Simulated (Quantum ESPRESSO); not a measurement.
# Collinear magnetic orders of CaMn2As2 with Quantum ESPRESSO

Aim: find out which collinear order of CaMn2As2 costs least.

Main program and level: Quantum ESPRESSO 7.5; PBEsol; plane waves with GBRV 1.5 PBEsol potentials, no spin-orbit coupling.

## Step 1: The structure

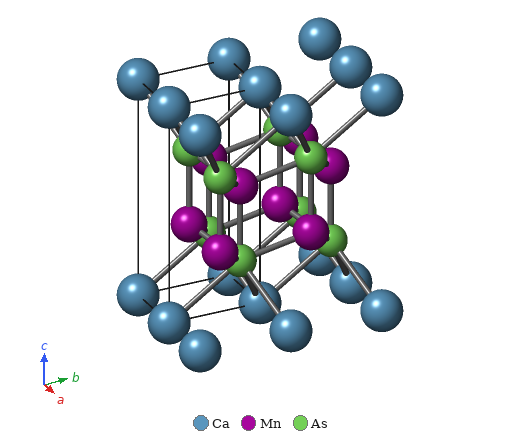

The cell as given, slightly off an axis (calcium blue, manganese purple, arsenic green). 2×2×1 cells are drawn. Bonds to atoms that aren't drawn are left out. Some periodic images of atoms are drawn too.

Structure file:

```cif
data_structure
_symmetry_space_group_name_H-M 'P 1'
_symmetry_Int_Tables_number 1
_cell_length_a 4.0003
_cell_length_b 4.0003
_cell_length_c 6.9955
_cell_angle_alpha 90.000
_cell_angle_beta 90.000
_cell_angle_gamma 120.000
_cell_volume 96.95
loop_
_atom_site_label
_atom_site_type_symbol
_atom_site_fract_x
_atom_site_fract_y
_atom_site_fract_z
_atom_site_occupancy
Ca1 Ca 0.00000 0.00000 0.00000 1
Mn2 Mn 0.33333 0.66667 0.61587 1
Mn3 Mn 0.66667 0.33333 0.38413 1
As4 As 0.66667 0.33333 0.72910 1
As5 As 0.33333 0.66667 0.27090 1
```

The cell comes from Materials Project 2023-11-01, a database of computed structures, and need not be the stable phase.

## Step 2: Run 1 (ferro ++)

The signs are those of the starting moments on the seeded atoms, the atoms that are given a moment.

pw.in reads:

```
&CONTROL
  calculation = 'scf'
  prefix = 'pwscf'
  outdir = './tmp'
  pseudo_dir = './pseudo'
  disk_io = 'nowf'
/
&SYSTEM
  ibrav = 0
  celldm(1) = 8
  nat = 5
  ntyp = 3
  ecutwfc = 40
  ecutrho = 280
  nbnd = 38
  occupations = 'smearing'
  smearing = 'fd'
  degauss = 0.00734986
  nspin = 2
  starting_magnetization(1) = 0
  starting_magnetization(2) = 0.2333
  starting_magnetization(3) = 0
/
&ELECTRONS
  conv_thr = 1d-08
  electron_maxstep = 150
  mixing_beta = 0.3
/
ATOMIC_SPECIES
Ca     40.0780 ca_pbesol_v1.uspp.F.UPF
Mn     54.9380 mn_pbesol_v1.5.uspp.F.UPF
As     74.9216 as_pbesol_v1.uspp.F.UPF
CELL_PARAMETERS alat
   0.9449428353769    0.0000000000000    0.0000000000000
  -0.4724714177002    0.8183445005569    0.0000000000000
   0.0000000000000    0.0000000000000    1.6524556556542
ATOMIC_POSITIONS crystal
Ca      0.0000000000    0.0000000000    0.0000000000
Mn      0.3333333300    0.6666666700    0.6158690000
Mn      0.6666666700    0.3333333300    0.3841310000
As      0.6666666700    0.3333333300    0.7290990000
As      0.3333333300    0.6666666700    0.2709010000
K_POINTS automatic
10 10 6 0 0 0
```

The run is started by

```
> OMP_NUM_THREADS=1 mpirun -n 4 pw.x -nk 4 -in pw.in > pw.out
```

The log of the run:

```text
Program PWSCF v.7.5 starts

     Message from routine setup:
     using ibrav=0 with symmetry is DISCOURAGED, use correct ibrav instead

     K-points division:     npool     =       4
     Subspace diagonalization in iterative solution of the eigenvalue problem:

     G-vector sticks info
     --------------------
     sticks:   dense  smooth     PW     G-vecs:    dense   smooth      PW
     Sum        1099     637    187                51725    22385    3623

     Using Slab Decomposition

     bravais-lattice index     =            0
     lattice parameter (alat)  =       8.0000  a.u.
     unit-cell volume          =     654.2466 (a.u.)^3
     number of atoms/cell      =            5
     number of atomic types    =            3
     number of electrons       =        50.00
     number of Kohn-Sham states=           38
     kinetic-energy cutoff     =      40.0000  Ry
     charge density cutoff     =     280.0000  Ry
     scf convergence threshold =      1.0E-08
     mixing beta               =       0.3000
     number of iterations used =            8  plain     mixing
     Exchange-correlation= SLA  PW   PSX  PSC
                           (   1   4  10   8   0   0   0)

     celldm(1)=   8.000000  celldm(2)=   0.000000  celldm(3)=   0.000000
     celldm(4)=   0.000000  celldm(5)=   0.000000  celldm(6)=   0.000000

     crystal axes: (cart. coord. in units of alat)
               a(1) = (   0.944943   0.000000   0.000000 )
               a(2) = (  -0.472471   0.818345   0.000000 )
               a(3) = (   0.000000   0.000000   1.652456 )

     reciprocal axes: (cart. coord. in units 2 pi/alat)
               b(1) = (  1.058265  0.610990 -0.000000 )
               b(2) = (  0.000000  1.221979  0.000000 )
               b(3) = (  0.000000 -0.000000  0.605160 )

     PseudoPot. # 1 for Ca read from file:
     ca_pbesol_v1.uspp.F.UPF
     Pseudo is Ultrasoft + core correction, Zval = 10.0
     Generated by new atomic code, or converted to UPF format
     Using radial grid of  845 points,  6 beta functions with:
                l(1) =   0
                l(2) =   0
                l(3) =   1
                l(4) =   1
                l(5) =   2
                l(6) =   2
     Q(r) pseudized with  8 coefficients,  rinner =    1.500   1.500   1.500
                                                       1.500   1.500

     PseudoPot. # 2 for Mn read from file:
     mn_pbesol_v1.5.uspp.F.UPF
     Pseudo is Ultrasoft + core correction, Zval = 15.0
     Generated by new atomic code, or converted to UPF format
     Using radial grid of  859 points,  6 beta functions with:
                l(1) =   0
                l(2) =   0
                l(3) =   1
                l(4) =   1
                l(5) =   2
                l(6) =   2
     Q(r) pseudized with  8 coefficients,  rinner =    0.950   0.950   0.950
                                                       0.950   0.950

     PseudoPot. # 3 for As read from file:
     as_pbesol_v1.uspp.F.UPF
     Pseudo is Ultrasoft + core correction, Zval =  5.0
     Generated by new atomic code, or converted to UPF format
     Using radial grid of  875 points,  6 beta functions with:
                l(1) =   0
                l(2) =   0
                l(3) =   1
                l(4) =   1
                l(5) =   2
                l(6) =   2
     Q(r) pseudized with  8 coefficients,  rinner =    1.300   1.300   1.300
                                                       1.300   1.300

     atomic species   valence    mass     pseudopotential
     Ca               10.00    40.07800     Ca( 1.00)
     Mn               15.00    54.93800     Mn( 1.00)
     As                5.00    74.92160     As( 1.00)

     Starting magnetic structure
     atomic species   magnetization
     Ca              0.000
     Mn              0.233
     As              0.000

     12 Sym. Ops., with inversion, found

   Cartesian axes

     site n.     atom                  positions (alat units)
         1        Ca     tau(   1) = (   0.0000000   0.0000000   0.0000000  )
         2        Mn     tau(   2) = (  -0.0000000   0.5455630   1.0176962  )
         3        Mn     tau(   3) = (   0.4724714   0.2727815   0.6347594  )
         4        As     tau(   4) = (   0.4724714   0.2727815   1.2048038  )
         5        As     tau(   5) = (  -0.0000000   0.5455630   0.4476519  )

     number of k points=    72  Fermi-Dirac smearing, width (Ry)=  0.0073
                       cart. coord. in units 2pi/alat
        k(    1) = (   0.0000000   0.0000000   0.0000000), wk =   0.0016667
        k(    2) = (   0.0000000   0.0000000   0.1008600), wk =   0.0033333
        k(    3) = (   0.0000000   0.0000000   0.2017200), wk =   0.0033333
        k(    4) = (   0.0000000   0.0000000  -0.3025800), wk =   0.0016667
        k(    5) = (   0.0000000   0.1221979   0.0000000), wk =   0.0100000
        [... 67 further k-points ...]

     Dense  grid:    51725 G-vectors     FFT dimensions: (  45,  45,  72)

     Smooth grid:    22385 G-vectors     FFT dimensions: (  32,  32,  54)

     Check: negative core charge=   -0.000022
     Generating pointlists ...
     new r_m :   0.2911 (alat units)  2.3289 (a.u.) for type    1
     new r_m :   0.2351 (alat units)  1.8811 (a.u.) for type    2
     new r_m :   0.2351 (alat units)  1.8811 (a.u.) for type    3

     Initial potential from superposition of free atoms

     starting charge      48.9942, renormalised to      50.0000
     Starting wfcs are   44 randomized atomic wfcs

     Self-consistent Calculation

     iteration #  1     ecut=    40.00 Ry     beta= 0.30
     Davidson diagonalization with overlap
     ethr =  1.00E-02,  avg # of iterations =  2.8

     total energy              =    -576.83294264 Ry
     estimated scf accuracy    <       1.27772910 Ry

     total magnetization       =     5.47 Bohr mag/cell
     absolute magnetization    =     5.79 Bohr mag/cell

     iteration #  2     ecut=    40.00 Ry     beta= 0.30
     Davidson diagonalization with overlap
     ethr =  2.56E-03,  avg # of iterations =  2.3

     total energy              =    -576.94077142 Ry
     estimated scf accuracy    <       1.11194941 Ry

     total magnetization       =     5.04 Bohr mag/cell
     absolute magnetization    =     5.74 Bohr mag/cell

     iteration #  3     ecut=    40.00 Ry     beta= 0.30
     Davidson diagonalization with overlap
     ethr =  2.22E-03,  avg # of iterations =  1.2

     total energy              =    -577.10099382 Ry
     estimated scf accuracy    <       0.21458023 Ry

     total magnetization       =     5.75 Bohr mag/cell
     absolute magnetization    =     6.21 Bohr mag/cell

     [... further iterations left out ...]

     iteration # 11     ecut=    40.00 Ry     beta= 0.30
     Davidson diagonalization with overlap
     ethr =  3.06E-09,  avg # of iterations =  4.9

     total energy              =    -577.12929449 Ry
     estimated scf accuracy    <       0.00000132 Ry

     total magnetization       =     5.26 Bohr mag/cell
     absolute magnetization    =     5.85 Bohr mag/cell

     iteration # 12     ecut=    40.00 Ry     beta= 0.30
     Davidson diagonalization with overlap
     ethr =  2.63E-09,  avg # of iterations =  1.7

     total energy              =    -577.12929473 Ry
     estimated scf accuracy    <       0.00000009 Ry

     total magnetization       =     5.26 Bohr mag/cell
     absolute magnetization    =     5.85 Bohr mag/cell

     iteration # 13     ecut=    40.00 Ry     beta= 0.30
     Davidson diagonalization with overlap
     ethr =  1.88E-10,  avg # of iterations =  3.4

     total energy              =    -577.12929482 Ry
     estimated scf accuracy    <       0.00000008 Ry

     total magnetization       =     5.26 Bohr mag/cell
     absolute magnetization    =     5.85 Bohr mag/cell

     iteration # 14     ecut=    40.00 Ry     beta= 0.30
     Davidson diagonalization with overlap
     ethr =  1.56E-10,  avg # of iterations =  2.0

     Magnetic moment per site  (integrated on atomic sphere of radius R)
     atom   1 (R=0.291)  charge=  8.3980  magn= -0.0034
     atom   2 (R=0.235)  charge= 13.0968  magn=  2.5314
     atom   3 (R=0.235)  charge= 13.0968  magn=  2.5314
     atom   4 (R=0.235)  charge=  2.6750  magn= -0.0868
     atom   5 (R=0.235)  charge=  2.6750  magn= -0.0868

     End of self-consistent calculation

     Number of k-points >= 100: set verbosity='high' to print the bands.

     the Fermi energy is     9.7219 ev

!    total energy              =    -577.12929486 Ry
     estimated scf accuracy    <          1.5E-09 Ry
     smearing contrib. (-TS)   =      -0.00969608 Ry
     internal energy E=F+TS    =    -577.11959878 Ry

     The total energy is F=E-TS. E is the sum of the following terms:
     one-electron contribution =    -352.86427572 Ry
     hartree contribution      =     192.99270148 Ry
     xc contribution           =    -127.17353484 Ry
     ewald contribution        =    -290.07448969 Ry

     total magnetization       =     5.26 Bohr mag/cell
     absolute magnetization    =     5.85 Bohr mag/cell

     convergence has been achieved in  14 iterations

=------------------------------------------------------------------------------=
   JOB DONE.
=------------------------------------------------------------------------------=
```

Run time: 1.9 min. Hardware: 4 MPI ranks of Intel Xeon at 2.70GHz, shared host; peak memory 0.76 GiB; 7.5 min of CPU time.

Spin moment in the atom's sphere by atom:

| atom | spin moment in the atom's sphere (μB) |
| --- | --- |
| Ca1 | 0.00 |
| Mn2 | 2.53 |
| Mn3 | 2.53 |
| As4 | -0.09 |
| As5 | -0.09 |

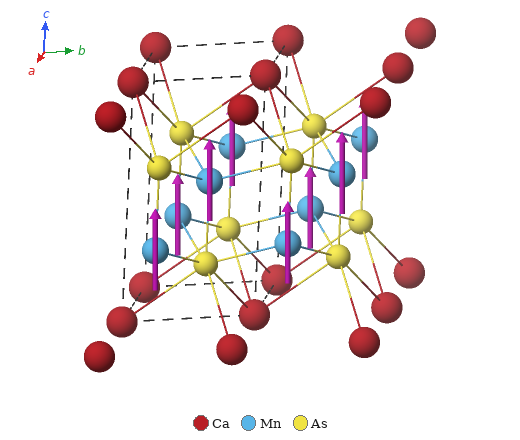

Spin moment in the atom's sphere as arrows, the longest 2.53 μB. Up and down stand for the sign. Arrows give size and sign along the axis of quantisation, drawn up and down the page. Bonds to atoms that aren't drawn are left out. 2×2×1 cells are drawn. Some periodic images of atoms are drawn too.

This step gave:

```yaml
smearing_term_ts: 0.1319 eV
magnetization: 5.263 μB
absolute_magnetization: 5.845 μB
final_state: ferromagnetic
```

## Step 3: Run 2 (antiferro +−)

Changes to pw.in since step 2:

```diff
@@ -11,6 +11,6 @@
   nat = 5
-  ntyp = 3
+  ntyp = 4
   ecutwfc = 40
   ecutrho = 280
-  nbnd = 38
+  nbnd = 34
   occupations = 'smearing'
@@ -21,3 +21,4 @@
   starting_magnetization(2) = 0.2333
-  starting_magnetization(3) = 0
+  starting_magnetization(3) = -0.2333
+  starting_magnetization(4) = 0
 /
@@ -30,3 +31,4 @@
 Ca     40.0780 ca_pbesol_v1.uspp.F.UPF
-Mn     54.9380 mn_pbesol_v1.5.uspp.F.UPF
+Mn1    54.9380 mn_pbesol_v1.5.uspp.F.UPF
+Mn2    54.9380 mn_pbesol_v1.5.uspp.F.UPF
 As     74.9216 as_pbesol_v1.uspp.F.UPF
@@ -38,4 +40,4 @@
 Ca      0.0000000000    0.0000000000    0.0000000000
-Mn      0.3333333300    0.6666666700    0.6158690000
-Mn      0.6666666700    0.3333333300    0.3841310000
+Mn1     0.3333333300    0.6666666700    0.6158690000
+Mn2     0.6666666700    0.3333333300    0.3841310000
 As      0.6666666700    0.3333333300    0.7290990000
```

The log of the run:

```text
[banner, memory and clock lines left out]
Program PWSCF v.7.5 starts

     Message from routine setup:
     using ibrav=0 with symmetry is DISCOURAGED, use correct ibrav instead

     bravais-lattice index     =            0
     lattice parameter (alat)  =       8.0000  a.u.
     unit-cell volume          =     654.2466 (a.u.)^3
     number of atoms/cell      =            5
     number of atomic types    =            4
     number of electrons       =        50.00
     number of Kohn-Sham states=           34
     kinetic-energy cutoff     =      40.0000  Ry
     charge density cutoff     =     280.0000  Ry
     scf convergence threshold =      1.0E-08
     mixing beta               =       0.3000
     number of iterations used =            8  plain     mixing
     Exchange-correlation= SLA  PW   PSX  PSC
                           (   1   4  10   8   0   0   0)

     celldm(1)=   8.000000  celldm(2)=   0.000000  celldm(3)=   0.000000
     celldm(4)=   0.000000  celldm(5)=   0.000000  celldm(6)=   0.000000

     crystal axes: (cart. coord. in units of alat)
               a(1) = (   0.944943   0.000000   0.000000 )
               a(2) = (  -0.472471   0.818345   0.000000 )
               a(3) = (   0.000000   0.000000   1.652456 )

     reciprocal axes: (cart. coord. in units 2 pi/alat)
               b(1) = (  1.058265  0.610990 -0.000000 )
               b(2) = (  0.000000  1.221979  0.000000 )
               b(3) = (  0.000000 -0.000000  0.605160 )

     PseudoPot. # 1 for Ca read from file:
     ca_pbesol_v1.uspp.F.UPF
     Pseudo is Ultrasoft + core correction, Zval = 10.0

     PseudoPot. # 2 for Mn read from file:
     mn_pbesol_v1.5.uspp.F.UPF
     Pseudo is Ultrasoft + core correction, Zval = 15.0

     PseudoPot. # 3 for Mn read from file:
     mn_pbesol_v1.5.uspp.F.UPF
     Pseudo is Ultrasoft + core correction, Zval = 15.0

     PseudoPot. # 4 for As read from file:
     as_pbesol_v1.uspp.F.UPF
     Pseudo is Ultrasoft + core correction, Zval =  5.0

     atomic species   valence    mass     pseudopotential
     Ca               10.00    40.07800     Ca( 1.00)
     Mn1              15.00    54.93800     Mn( 1.00)
     Mn2              15.00    54.93800     Mn( 1.00)
     As                5.00    74.92160     As( 1.00)

     Starting magnetic structure
     atomic species   magnetization
     Ca              0.000
     Mn1             0.233
     Mn2            -0.233
     As              0.000

      6 Sym. Ops. (no inversion) found

   Cartesian axes

     site n.     atom                  positions (alat units)
         1        Ca     tau(   1) = (   0.0000000   0.0000000   0.0000000  )
         2        Mn1    tau(   2) = (  -0.0000000   0.5455630   1.0176962  )
         3        Mn2    tau(   3) = (   0.4724714   0.2727815   0.6347594  )
         4        As     tau(   4) = (   0.4724714   0.2727815   1.2048038  )
         5        As     tau(   5) = (  -0.0000000   0.5455630   0.4476519  )

     number of k points=    72  Fermi-Dirac smearing, width (Ry)=  0.0073
                       cart. coord. in units 2pi/alat
        k(    1) = (   0.0000000   0.0000000   0.0000000), wk =   0.0016667
        k(    2) = (   0.0000000   0.0000000   0.1008600), wk =   0.0033333
        k(    3) = (   0.0000000   0.0000000   0.2017200), wk =   0.0033333
        k(    4) = (   0.0000000   0.0000000  -0.3025800), wk =   0.0016667
        k(    5) = (   0.0000000   0.1221979   0.0000000), wk =   0.0100000
        [... 67 further k-points ...]

     Dense  grid:    51725 G-vectors     FFT dimensions: (  45,  45,  72)

     Smooth grid:    22385 G-vectors     FFT dimensions: (  32,  32,  54)

     Check: negative core charge=   -0.000022
     Generating pointlists ...
     new r_m :   0.2911 (alat units)  2.3289 (a.u.) for type    1
     new r_m :   0.2351 (alat units)  1.8811 (a.u.) for type    2
     new r_m :   0.2351 (alat units)  1.8811 (a.u.) for type    3
     new r_m :   0.2351 (alat units)  1.8811 (a.u.) for type    4

     Initial potential from superposition of free atoms

     starting charge      48.9942, renormalised to      50.0000
     Starting wfcs are   44 randomized atomic wfcs

     Self-consistent Calculation

     iteration #  1     ecut=    40.00 Ry     beta= 0.30
     Davidson diagonalization with overlap
     ethr =  1.00E-02,  avg # of iterations =  2.0

     total energy              =    -576.89344245 Ry
     estimated scf accuracy    <       1.20317178 Ry

     total magnetization       =    -0.00 Bohr mag/cell
     absolute magnetization    =     6.70 Bohr mag/cell

     iteration #  2     ecut=    40.00 Ry     beta= 0.30
     Davidson diagonalization with overlap
     ethr =  2.41E-03,  avg # of iterations =  2.1

     total energy              =    -577.01305481 Ry
     estimated scf accuracy    <       0.76406731 Ry

     total magnetization       =     0.00 Bohr mag/cell
     absolute magnetization    =     6.37 Bohr mag/cell

     [... further iterations left out ...]

     iteration # 14     ecut=    40.00 Ry     beta= 0.30
     Davidson diagonalization with overlap
     ethr =  2.20E-10,  avg # of iterations =  3.7

     total energy              =    -577.15842651 Ry
     estimated scf accuracy    <       0.00000006 Ry

     total magnetization       =     0.00 Bohr mag/cell
     absolute magnetization    =     7.25 Bohr mag/cell

     iteration # 15     ecut=    40.00 Ry     beta= 0.30
     Davidson diagonalization with overlap
     ethr =  1.18E-10,  avg # of iterations =  2.0

     Magnetic moment per site  (integrated on atomic sphere of radius R)
     atom   1 (R=0.291)  charge=  8.3938  magn=  0.0000
     atom   2 (R=0.235)  charge= 13.0769  magn=  3.1457
     atom   3 (R=0.235)  charge= 13.0769  magn= -3.1457
     atom   4 (R=0.235)  charge=  2.7042  magn= -0.0144
     atom   5 (R=0.235)  charge=  2.7042  magn=  0.0144

     End of self-consistent calculation

     Number of k-points >= 100: set verbosity='high' to print the bands.

     the Fermi energy is     9.9426 ev

!    total energy              =    -577.15842654 Ry
     estimated scf accuracy    <          2.5E-09 Ry
     smearing contrib. (-TS)   =      -0.00632399 Ry
     internal energy E=F+TS    =    -577.15210255 Ry

     The total energy is F=E-TS. E is the sum of the following terms:
     one-electron contribution =    -352.51321435 Ry
     hartree contribution      =     192.79103307 Ry
     xc contribution           =    -127.35543158 Ry
     ewald contribution        =    -290.07448969 Ry

     total magnetization       =     0.00 Bohr mag/cell
     absolute magnetization    =     7.25 Bohr mag/cell

     convergence has been achieved in  15 iterations
```

Wall time 1.9 min (4 MPI ranks); peak memory 0.74 GiB; 7.7 min of CPU time.

Spin moment in the atom's sphere by atom:

| atom | spin moment in the atom's sphere (μB) |
| --- | --- |
| Ca1 | 0.00 |
| Mn2 | 3.15 |
| Mn3 | -3.15 |
| As4 | -0.01 |
| As5 | 0.01 |

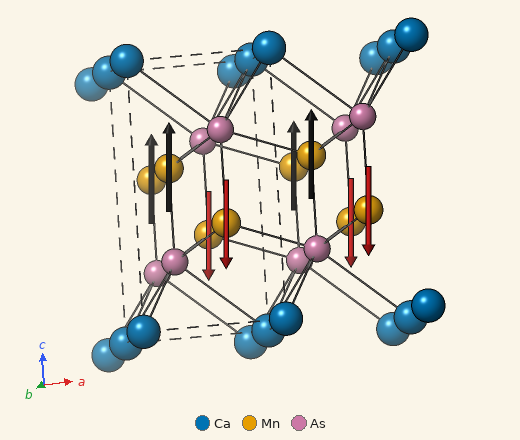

Spin moment in the atom's sphere as arrows, the longest 3.15 μB. Up and down stand for the sign. Arrows give size and sign along the axis of quantisation, drawn up and down the page. The two directions have two colours. Bonds to atoms that aren't drawn are left out. 2×2×1 cells are drawn. Some periodic images of atoms are drawn too.

Numbers from this step:

| Item | Value |
| --- | --- |
| smearing term TS | 0.08604 eV |
| magnetization | 0 μB |
| absolute magnetization | 7.25 μB |
| final state | antiferromagnetic |

[end of part 1 of 2]

[Logs and program files are shortened in this print: banners, set-up blocks, solver, clock and traceback lines can be left out without a mark of their own.]

[Logs are printed without paths, hosts, clocks, repeated set-up lines and the standing remarks that a program may print on its own settings, such as how far it seeks lower states.]

[Hosts, paths, dates, database ids (printed as entryN), source tags and the programs' standing remarks are cut or masked in the printed files.]

[Where a cell is said to come from a database of computed structures, the database is the Materials Project.]
